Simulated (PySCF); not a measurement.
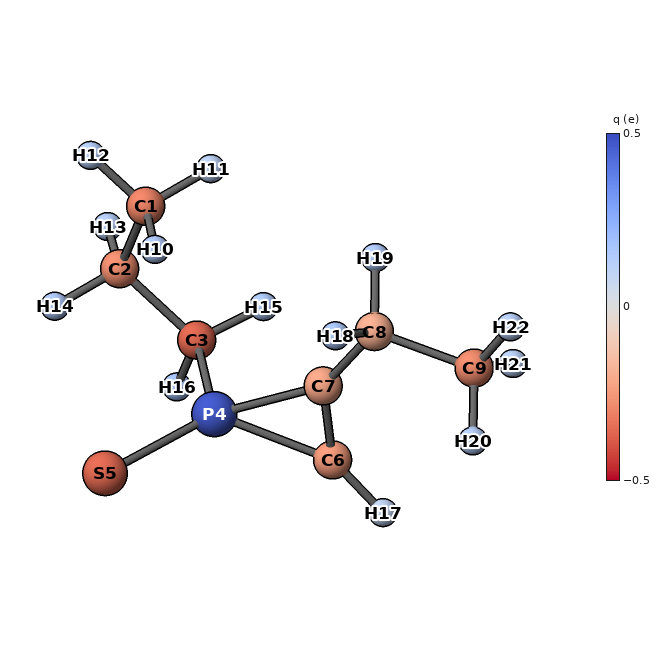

Atoms are coloured by their Mulliken charges. The geometry was computed by an optimisation with GFN2-xTB. No frequency run is at hand to confirm it as a minimum. Method: PBE0/pcSseg-1, gas phase (PySCF 2.14.0).

**Which atom carries the highest charge (most positive or least negative)?**

P4 (0.46 e).

**And the lowest?**

C3, S5 (−0.35 e).

List the Mulliken charges.

| atom | value (e) |
| --- | --- |
| C1 | −0.29 |
| C2 | −0.27 |
| C3 | −0.35 |
| P4 | 0.46 |
| S5 | −0.35 |
| C6 | −0.24 |
| C7 | −0.21 |
| C8 | −0.19 |
| C9 | −0.28 |
| H10 | 0.14 |
| H11 | 0.11 |
| H12 | 0.13 |
| H13 | 0.13 |
| H14 | 0.15 |
| H15 | 0.15 |
| H16 | 0.17 |
| H17 | 0.09 |
| H18 | 0.16 |
| H19 | 0.14 |
| H20 | 0.13 |
| H21 | 0.12 |
| H22 | 0.12 |

Mulliken values depend strongly on the basis set and can even reverse the polarity of a bond. The geometry is semi-empirical. Around P such bond lengths and angles can be off by a tenth of an ångström or more and by several degrees, and values that hang on the shape move with them.

The PBE0/pcSseg-1 NMR shielding run behind this (22 atoms in its input) needed 2.4 min of wall time on one thread (processor not recorded).
